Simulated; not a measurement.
# A frame of aqueous N(CH3)4+ and I-, 3.8 mol of salt per kg of water from 360 K (123 atoms): where an added charge goes, part 2 of 4

Aim: add and remove one electron in a frame of aqueous N(CH3)4+ and I-, 3.8 mol of salt per kg of water from 360 K (123 atoms), with atoms held and relaxed, and read trapping energy and localisation.

Kohn-Sham DFT, PBE+D3(BJ), PAW (set soft_2, large core), plane waves.

The cell: 8 C, 2 N, 82 H, 29 O and 2 I. The network of contacts between molecules at the start is that of the classical potential that made the cell. Only the Γ point is sampled, in a cell whose shortest periodic width is 11 Å. No spin–orbit coupling is included. The liquid is relaxed first.

So far. Step 2 (Single point at the start): The r.m.s. force at the start is 0.65 eV/Å. Step 3 (Relaxation): The relaxation converged after 47 steps, 7.09 eV below its start, with a largest force component of 0.046 eV/Å.

## (4) Single point at the relaxed geometry

One more single point at the end of the walk gives the fuller output and checks the residual forces.

input.yaml

```yaml
crystal:
  lattice:
    - [10.87401, 0.0, 0.0]
    - [0.0, 10.87401, 0.0]
    - [0.0, 0.0, 10.87401]
  atoms:
    - { symbol: C, position: [0.93458, 0.83038, 0.12735] }
    - { symbol: "N", position: [0.86758, 0.86597, 0.24278] }
    - { symbol: C, position: [0.74657, 0.80018, 0.24734] }
    - { symbol: C, position: [0.84571, 0.00207, 0.24252] }
    - { symbol: C, position: [0.94265, 0.83128, 0.35346] }
    - { symbol: H, position: [0.8786, 0.858, 0.04845] }
    [... 111 atom lines left out ...]
    - { symbol: H, position: [0.4357, 0.63924, 0.56963] }
    - { symbol: O, position: [0.42028, 0.36422, 0.07866] }
    - { symbol: H, position: [0.34058, 0.39844, 0.05175] }
    - { symbol: H, position: [0.45478, 0.31901, 0.00747] }
    - { symbol: I, position: [0.27428, 0.98029, 0.24714] }
    - { symbol: I, position: [0.68309, 0.93375, 0.60689] }
kpoints:
  mp_grid: { grid: [1, 1, 1] }
hamiltonian:
  xc: pbe
  dispersion: d3bj
  pseudopotentials: { kind: paw, core: large }
scf:
  occupations: { method: fixed }
output:
  forces: true
  stress: true
  populations: intrinsic
  dos:
    method: { smearing: { sigma: 0.15 } }
    de: 0.1
    projected: { site_lists: { C: [C], H: [H], I: [I], "N": ["N"], O: [O] } }
  eigenvalues: true
  write_density: true
  write_potential: true
  volumetric_format: npy
```

Started as:

```bash
> dft run input.yaml --threads 4 --pin off --max-ram 8192MiB --backend cpu --events-out ev --progress --plain --runs-dir out
```

Numbers of over 12 decimals in the logs are rounded to 6 here.

The log of the run:

```text
[...]
Crystal: 123 atoms, lattice volume = 1285.787 Å³
Basis set: ecut = 420 eV, 25269 PW (Γ), exchange–correlation on 150×150×150 points (8 copies of the dense FFT grid, shifted against one another)
Bands: 279, of which v1, the nominal top of the filled ones, is band 156 counted from 1 (155 counted from 0)
Symmetry: 1 space group operations
[...]
k-points: 1
[...]
SCF iter   1: F=—  HF=-30935.737599 eV  |F-HF|=—  |Δ(HF+E_count)|=         —  Δρ=1.08e-1  dr2=1.34e2  ethr=3.10e-3  ⟨swp⟩=5.0  Hψ=960  notcnv=0  defer=120
[...]
SCF iter  11: F=-30895.490336 eV  HF=-30895.490337 eV  |F-HF|=4.51e-8  |Δ(HF+E_count)|=   2.39e-7  Δρ=2.82e-6  dr2=8.43e-8  ethr=3.21e-11  ⟨swp⟩=26.0  Hψ=3401  notcnv=0
SCF 1 converged in 11 iterations: F = -30895.490336 eV  dr2 = 8.43e-8
[...]
WARN: The input density's exchange-correlation potential varies sharply where the density is thin. Do not read a vacuum level from v_tot or v_xc, or from such a field of the output density. On a cell that repeats whose density bears no net charge and no dipole along the vacuum's axis use v_es (v_loc + v_h of the components); [...]
SCF converged after 11 iterations
Free energy (F): -30895.490336 eV
[...]
Internal energy: -30895.490336 eV  (E = F + TS)
E sigma→0 (E₀):  -30895.490336 eV
Fermi energy:    -1.322792 eV
[...]
--- Forces (eV/Å), atoms counted from 1 ---
  atom   1  C      0.00673017     0.01355537    -0.00918270
  atom   2  N      0.01249417    -0.00138029     0.01719435
  atom   3  C     -0.01776864    -0.00170489     0.01531969
  atom   4  C     -0.00792011    -0.01167759    -0.00966078
  atom   5  C      0.00032572     0.00416618    -0.02372537
  atom   6  H      0.00802639    -0.00021498     0.00533792
  atom   7  H     -0.00678719    -0.00272817    -0.00154390
  atom   8  H     -0.00462845    -0.00231277    -0.00072384
  atom   9  H      0.00064478     0.00751092    -0.00917921
  atom  10  H      0.00826810    -0.00564627    -0.01930133
  atom  11  H      0.00430395    -0.00582768     0.01240708
  atom  12  H     -0.00078540     0.00347195    -0.00381167
  atom  13  H      0.00117802    -0.00094244     0.00129519
  atom  14  H      0.00206754     0.00082898     0.00512856
[...]
atom 122  I     -0.00297002     0.00352950     0.00364709
  atom 123  I      0.00493095    -0.00261925    -0.00775067
  max |Σ_I F_I| component: 5.19e-5 eV/Å
--- Stress (GPa, compression-positive) ---
       -0.310809      -0.045993      -0.014814
       -0.045993      -0.404766      -0.026663
       -0.014813      -0.026663      -0.487317
  P = ⅓ Tr σ = -0.4010 GPa (-4.010 kbar)
--- Band table (eV) ---
[...]
--- intrinsic populations: 123 sites ---
  site symbol       q [e]
     0      C      4.4302
     1      N      4.8840
     2      C      4.4232
[...]
122      I      7.6163
  spilling = 0.000000 (of n_electrons = 312.000000)
```

It took 12 s on 4 threads of AMD EPYC 9R14 (Zen 4), shared host; peak memory 1.5 GiB; 39 s of CPU time.

The program notes that the exchange-correlation potential is rough where the density is thin.

Numbers from this run:

| Quantity | Value |
| --- | --- |
| free energy | -30895.4903 eV |
| free energy per atom | -251.1828 eV/atom |
| SCF cycles | 11 |
| pressure | -0.401 GPa |
| r.m.s. force component | 0.00905 eV/Å |
| longest force | 0.05159 eV/Å |
| Fermi energy | -1.323 eV |
| gap (highest filled to lowest empty level) | 4.053 eV |

Intrinsic-atomic-orbital charges by element:

```
element  coordination  atoms  mean charge (e)  spread   least    most
      C           all      8           -0.428  0.0036  -0.435  -0.423
      H           all     82            0.325  0.0787   0.191   0.397
      I           all      2           -0.604  0.0127  -0.616  -0.591
      N           all      2            0.117   0.001   0.116   0.118
      O           all     29           -0.768  0.0186  -0.803  -0.736
```

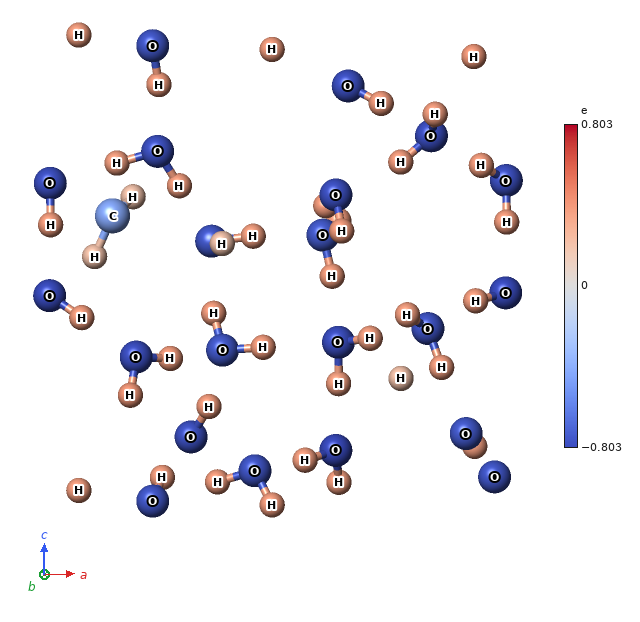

Atoms coloured by intrinsic-atomic-orbital charge. Drawn is a slice 4 Å thick, seen along the normal of the ac plane. Bonds to atoms that aren't drawn are left out.

States in the cell by windows of 1 eV, zero at the Fermi level; the larger projections on atomic orbitals stand beside the total:

| from (eV) | to (eV) | total | O p | H s | C p | I p |
| --- | --- | --- | --- | --- | --- | --- |
| -10 | -9 | 3.9 | 0.0 | 1.3 | 0.7 | 0.0 |
| -9 | -8 | 1.6 | 1.1 | 0.5 | 0.0 | 0.0 |
| -8 | -7 | 51.6 | 27.6 | 14.2 | 5.5 | 0.0 |
| -7 | -6 | 16.7 | 11.5 | 4.7 | 0.1 | 0.0 |
| -6 | -5 | 12.5 | 3.6 | 3.1 | 5.0 | 0.0 |
| -5 | -4 | 40.3 | 16.6 | 8.8 | 10.4 | 0.1 |
| -4 | -3 | 29.5 | 20.7 | 3.0 | 2.8 | 0.1 |
| -3 | -2 | 15.2 | 14.0 | 0.3 | 0.1 | 0.0 |
| -2 | -1 | 48.8 | 47.6 | 0.2 | 0.3 | 0.1 |
| -1 | 0 | 11.4 | 2.3 | 0.2 | 0.1 | 8.8 |
| 0 | 1 | 2.3 | 0.1 | 0.0 | 0.0 | 2.1 |
| 1 | 3 | 0.0 | 0.0 | 0.0 | 0.0 | 0.0 |
| 3 | 4 | 0.8 | 0.0 | 0.5 | 0.0 | 0.0 |
| 4 | 5 | 1.2 | 0.0 | 0.7 | 0.0 | 0.0 |

With fixed occupations the program's Fermi level is the highest filled level; weight inside the gap is the broadening of levels at its edges.

Between -21 and -10 eV lie 78 more states.

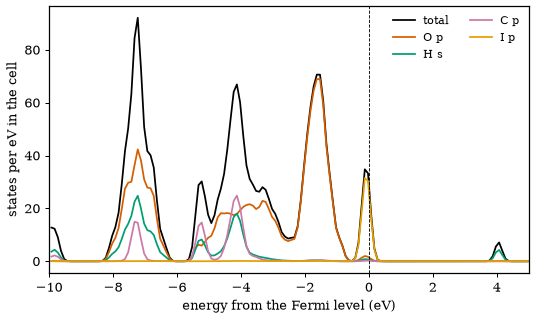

Total and projected density of states, with the broadening of the input.

The levels nearest the highest filled one (over half full), pooled over k-points and spins:

```
level less the highest filled one (eV)  occupation
                                -0.198           2
                                -0.133           2
                               -0.0995           2
                               -0.0753           2
                               -0.0156           2
                                     0           2
                                  4.05           0
                                  5.34           0
                                  5.45           0
                                  5.52           0
                                  5.58           0
                                  5.74           0
```

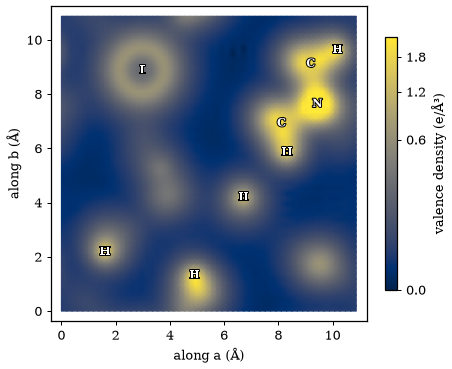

Valence density in the ab plane at fractional z = 0.238, with atoms of N and C and H and I within 0.2 Å of it. It is the smooth field of the valence electrons, not physical close to the nuclei. The map starts off the cell's origin, so that atoms lie inside it. The colour scale is stretched toward low values.

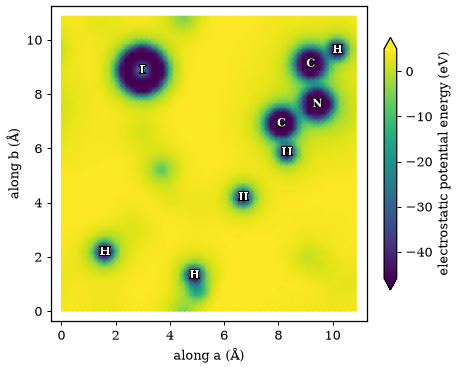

Electrostatic potential energy in the ab plane at fractional z = 0.238, with atoms of N and C and H and I within 0.2 Å of it. With pseudopotentials it is smooth inside the atoms' cores, unlike the true potential. The map starts off the cell's origin, so that atoms lie inside it.

The highest filled and lowest empty levels differ by 4.05 eV (at Γ alone); a semilocal functional tends to put such gaps too low. In a disordered cell it changes from sample to sample and from frame to frame. Mean intrinsic-atomic-orbital charges: C -0.43, H +0.33, I -0.60, N +0.12, O -0.77 e. The largest share in the top eV of filled states is I p (79 % of the projected weight), and in the lowest eV of empty states H s (68 % of the projected weight).

## (5) An extra electron, atoms held

The electron count changes by one with the atoms held: a vertical process, on a uniform background, with spin and a narrow Fermi–Dirac smearing. Its energy against the neutral cell hangs on the program's zero of potential.

input.yaml

```yaml
crystal:
  lattice:
    - [10.87401, 0.0, 0.0]
    - [0.0, 10.87401, 0.0]
    - [0.0, 0.0, 10.87401]
  atoms:
    [... the 123 atom lines of step 4 ...]
total_charge: -1
kpoints:
  mp_grid: { grid: [1, 1, 1] }
hamiltonian:
  xc: pbe
  dispersion: d3bj
  pseudopotentials: { kind: paw, core: large }
scf:
  occupations: { method: fermi_dirac, width: 0.01 }
  lower_state_search: "off"
output:
  forces: true
  stress: true
  populations: intrinsic
  dos:
    method: { smearing: { sigma: 0.08 } }
    de: 0.1
    projected: { site_lists: { C: [C], H: [H], I: [I], "N": ["N"], O: [O] } }
  eigenvalues: true
  write_density: true
  write_potential: true
  volumetric_format: npy
magnetization:
  spin_polarized: true
  initial_magnetization: 1
```

The log of the run:

```text
[...]
Crystal: 123 atoms, lattice volume = 1285.787 Å³
Basis set: ecut = 420 eV, 25269 PW (Γ), exchange–correlation on 150×150×150 points (8 copies of the dense FFT grid, shifted against one another)
Bands: 280, of which v1, the nominal top of the filled ones, is band 157 counted from 1 (156 counted from 0)
Symmetry: 1 space group operations
[...]
k-points: 1
[...]
Starting moments: Σ|m| = 1 μB on 123 of 123 sites
[...]
SCF iter   1: F=—  HF=-30934.103487 eV  |F-HF|=—  |Δ(HF+E_count)|=         —  Δρ=5.36e-2 (↑5.34e-2 ↓5.36e-2)  dr2=1.40e2  dr2_m=7.58e-2  M=1.000 μB ∫|m|=1.032 μB  β_m=1.00  ethr=3.10e-3  ⟨swp⟩=6.0  Hψ=2588  notcnv=0  defer=155
[...]
spin=Collinear: Resta preconditioning applied to the charge; magnetization (m = ρ↑ − ρ↓) channel mixes plain (no charge-response kernel on spin).
SCF iter   2: F=—  HF=-30902.246550 eV  |F-HF|=—  |Δ(HF+E_count)|=         —  Δρ=2.86e-2 (↑2.85e-2 ↓2.86e-2)  dr2=3.44e1  dr2_m=5.03e-2  M=0.639 μB ∫|m|=0.718 μB  β_m=0.30  ethr=3.10e-3  ⟨swp⟩=3.0  Hψ=982  notcnv=0  defer=232
[...]
SCF iter   8: F=—  HF=-30892.795021 eV  |F-HF|=—  |Δ(HF+E_count)|=   9.16e-3  Δρ=3.81e-4 (↑3.27e-4 ↓3.81e-4)  dr2=5.23e-4  dr2_m=1.37e-3  M=-0.023 μB ∫|m|=0.046 μB  β_m=0.30  ethr=1.94e-6  ⟨swp⟩=2.5  Hψ=629  notcnv=0  defer=230
[...]
spin-set hold released at iteration 8 (site moments contracting): the magnetisation degrees of freedom join the quasi-Newton model from the next iteration; the mixer history was flushed
SCF iter   9: F=—  HF=-30892.796071 eV  |F-HF|=—  |Δ(HF+E_count)|=   1.05e-3  Δρ=2.73e-4 (↑2.37e-4 ↓2.73e-4)  dr2=2.38e-4  dr2_m=7.16e-4  M=-0.008 μB ∫|m|=0.029 μB  β_m=0.65  ethr=1.67e-7  ⟨swp⟩=2.0  Hψ=658  notcnv=0  defer=230
[...]
SCF iter  15: F=-30892.796214 eV  HF=-30892.796214 eV  |F-HF|=6.48e-10  |Δ(HF+E_count)|=   5.98e-9  Δρ=2.59e-7 (↑2.47e-7 ↓2.59e-7)  dr2=2.20e-9  dr2_m=2.36e-10  M=0.000 μB ∫|m|=0.000 μB  ethr=5.76e-12  ⟨swp⟩=6.0  Hψ=2590  notcnv=0
WARN: the starting moments were not kept: the SCF closed with an absolute magnetisation of 3.0e-5 μB, where they sum to 1 μB in size (123 sites). That is at most 0.1 of that sum. Measured as dr2_m measures the in/out step, that magnetisation stands 1.2e-11 eV from none, [...]
SCF 1 converged in 15 iterations: F = -30892.796214 eV  dr2 = 2.20e-9
[...]
SCF converged after 15 iterations
Magnetization: 0.0000 μB (156.5000 up, 156.5000 down)
Absolute magnetization: 0.0000 μB (∫|ρ↑−ρ↓|, with the PAW one-centre terms)
[...]
Per-site moments (μB) at R_I (Å): [(8.407091468745544e-8, 0.451277), (-1.068684979430786e-6, 0.618166), (9.005938702827703e-8, 0.450762), (1.0246680367897773e-7, 0.451544), (8.022397360234984e-8, 0.452283), [...]
Free energy (F): -30892.796214 eV
[...]
Internal energy: -30892.782351 eV  (E = F + TS)
E sigma→0 (E₀):  -30892.789283 eV
Entropy (-TS):   -0.013863 eV (-0.113 meV/atom)
Fermi energy:    2.680674 eV
[...]
--- Forces (eV/Å), atoms counted from 1 ---
  atom   1  C     -0.00442150     0.01714623     0.00418135
  atom   2  N      0.01452598    -0.00570293     0.01851726
  atom   3  C      0.00094965     0.00648974     0.01356579
  atom   4  C     -0.00420452    -0.04186077    -0.01136673
  atom   5  C     -0.01190917     0.00445967    -0.04031428
  atom   6  H      0.00439920    -0.00009245    -0.00666913
  atom   7  H     -0.00058063    -0.01263229    -0.00697575
  atom   8  H      0.00414117    -0.00156103    -0.00619877
  atom   9  H      0.00426517    -0.00752806    -0.00833050
  atom  10  H     -0.00270656    -0.00388403    -0.00978908
  atom  11  H     -0.00990546    -0.00061821     0.00201743
  atom  12  H     -0.02057415     0.01479979    -0.02268711
  atom  13  H     -0.00672180     0.01297170     0.01635629
  atom  14  H      0.01767003     0.01355952     0.01277016
[...]
atom 122  I     -0.02433986    -0.01098727     0.05807667
  atom 123  I      0.04992524    -0.00022713    -0.03764727
  max |Σ_I F_I| component: 9.09e-6 eV/Å
--- Stress (GPa, compression-positive) ---
       -0.126429      -0.021910       0.001360
       -0.021910      -0.187803      -0.008062
        0.001360      -0.008062      -0.247492
  P = ⅓ Tr σ = -0.1872 GPa (-1.872 kbar)
--- Band table (eV) ---
[...]
--- intrinsic populations: 123 sites ---
  site symbol       q [e]    m [muB]
     0      C      4.4389     0.0000
     1      N      4.8870    -0.0000
     2      C      4.4331     0.0000
[...]
122      I      7.6206     0.0000
  spilling = -0.000000 (of n_electrons = 313.000000)
```

Run time: 24 s. Hardware: 4 threads; peak memory 2.3 GiB; 91 s of CPU time.

The program notes that starting moments were not kept.

An extra electron, atoms held: the energy stands 2.69 eV above that of the reference. An odd electron should give 1 μB; this run ended with the carrier shared between both spins.

The levels nearest the highest filled one (over half full), pooled over k-points and spins:

```csv
level less the highest filled one (eV),occupation
-4.04,1
-4.04,1
0,0.5
0,0.5
1.28,0
1.28,0
1.40,0
1.40,0
```

## (6) An extra electron, atoms relaxed

The atoms now respond to the charge; the energy gained comes from screening by the atoms, from trapping if the charge localises, and from any strain left in the reference.

input.yaml, the sections that differ from step 5:

```yaml
output:
  forces: true
relax:
  f_tol: 0.05
  max_steps: 90
# crystal, total_charge, kpoints, hamiltonian, scf, magnetization: as in step 5
```

The log of the run:

```text
[...]
Crystal: 123 atoms, lattice volume = 1285.787 Å³
Basis set: ecut = 420 eV, 25269 PW (Γ), exchange–correlation on 150×150×150 points (8 copies of the dense FFT grid, shifted against one another)
Bands: 280, of which v1, the nominal top of the filled ones, is band 157 counted from 1 (156 counted from 0)
Symmetry: 1 space group operations
[...]
k-points: 1
[...]
Starting moments: Σ|m| = 1 μB on 123 of 123 sites
[...]
SCF iter   1: F=—  HF=-30934.103488 eV  |F-HF|=—  |Δ(HF+E_count)|=         —  Δρ=5.36e-2 (↑5.34e-2 ↓5.36e-2)  dr2=1.40e2  dr2_m=7.58e-2  M=1.000 μB ∫|m|=1.032 μB  β_m=1.00  ethr=3.10e-3  ⟨swp⟩=6.0  Hψ=2588  notcnv=0  defer=155
[...]
SCF iter  12: F=-30892.796214 eV  HF=-30892.796213 eV  |F-HF|=6.09e-7  |Δ(HF+E_count)|=   7.94e-6  Δρ=4.63e-6 (↑3.52e-6 ↓4.63e-6)  dr2=6.02e-7  dr2_m=5.82e-8  M=0.001 μB ∫|m|=0.001 μB  ethr=9.79e-10  ⟨swp⟩=1.0  Hψ=1221  notcnv=0
[...]
SCF 1 converged in 12 iterations: F = -30892.796214 eV  dr2 = 6.02e-7
[...]
relax step   1: F+E_penalty+E_count = -30892.79621371 eV  Δ(F+E_penalty+E_count) = +0.000e0 eV  max|allowed force component| = 1.007e-1 eV/Å  Δτ_max = 0.0000 Å  (12 SCF iters, dr2 threshold 6.25e-5 eV, accepted)
[...]
relax step   2: F+E_penalty+E_count = -30892.80381031 eV  Δ(F+E_penalty+E_count) = -7.597e-3 eV  max|allowed force component| = 7.076e-2 eV/Å  Δτ_max = 0.0720 Å  (8 SCF iters, accepted)
[...]
relax step   3: F+E_penalty+E_count = -30892.80895126 eV  Δ(F+E_penalty+E_count) = -5.141e-3 eV  max|allowed force component| = 5.005e-2 eV/Å  Δτ_max = 0.0394 Å  (7 SCF iters, accepted)
[...]
relax step   4: F+E_penalty+E_count = -30892.81016857 eV  Δ(F+E_penalty+E_count) = -1.217e-3 eV  max|allowed force component| = 2.781e-2 eV/Å  Δτ_max = 0.0114 Å  (7 SCF iters, accepted)
SCF converged after 7 iterations
Magnetization: 0.0000 μB (156.5000 up, 156.5000 down)
Absolute magnetization: 0.0000 μB (∫|ρ↑−ρ↓|, with the PAW one-centre terms)
[...]
Per-site moments (μB) at R_I (Å): [(-5.414230386265114e-8, 0.451210), (6.545368919959771e-9, 0.618193), (2.8901115172823906e-8, 0.450817), (1.7341365654527988e-8, 0.451812), (-6.413581434460847e-9, 0.452358), [...]
Free energy (F): -30892.810169 eV
[...]
Internal energy: -30892.796306 eV  (E = F + TS)
E sigma→0 (E₀):  -30892.803237 eV
Entropy (-TS):   -0.013863 eV (-0.113 meV/atom)
Fermi energy:    2.659652 eV
[...]
--- Forces (eV/Å), atoms counted from 1 ---
  atom   1  C     -0.00033666     0.00556511    -0.00571085
  atom   2  N      0.00536657     0.00240829     0.00594947
  atom   3  C     -0.00023967    -0.00291005     0.00185951
  atom   4  C     -0.00344824    -0.00523484    -0.00252444
  atom   5  C     -0.00503482    -0.00052744    -0.01000023
  atom   6  H      0.00130253    -0.00086622     0.00378319
  atom   7  H     -0.00024466     0.00046249     0.00118122
  atom   8  H      0.00007541     0.00032620     0.00234329
  atom   9  H      0.00197245     0.00209676    -0.00444978
  atom  10  H      0.00281494    -0.00211814    -0.00368219
  atom  11  H      0.00087961    -0.00008178     0.00146107
  atom  12  H      0.00122187    -0.00112389    -0.00034605
  atom  13  H      0.00071323    -0.00040143     0.00273296
  atom  14  H      0.00015659    -0.00035013     0.00360142
[...]
atom 122  I      0.00116252     0.00198212    -0.00048786
  atom 123  I      0.00022058    -0.00009900     0.00175450
  max |Σ_I F_I| component: 1.33e-5 eV/Å
--- Relaxed structure (4 steps of the walk, 4 accepted, 0 SCFs on fresh bases) ---
  F+E_penalty+E_count = -30892.81016857 eV   max|allowed force component| = 2.781e-2 eV/Å
  atoms:
    - { symbol: C, position: [0.934905, 0.831137, 0.126046] }
    - { symbol: N, position: [0.867587, 0.865355, 0.241710] }
    - { symbol: C, position: [0.746919, 0.798883, 0.245569] }
    - { symbol: C, position: [0.844999, 0.0013195, 0.242600] }
[...]
- { symbol: I, position: [0.688805, 0.933867, 0.606540] }
```

It took 33 s on 4 threads; peak memory 2.2 GiB; 2.1 min of CPU time.

The relaxation converged after 4 steps, 0.0140 eV below its start, with a largest force component of 0.028 eV/Å.

An extra electron, atoms relaxed: the energy stands 2.68 eV above that of the reference. An odd electron should give 1 μB; this run ended with the carrier shared between both spins.

(Continued in part 3 of 4.)

[Logs are printed without paths, hosts, clocks, repeated set-up lines and the standing remarks that a program may print on its own settings, such as how far it seeks lower states.]

[Hosts, paths, dates, database ids (printed as entryN), source tags and the programs' standing remarks are cut or masked in the printed files.]
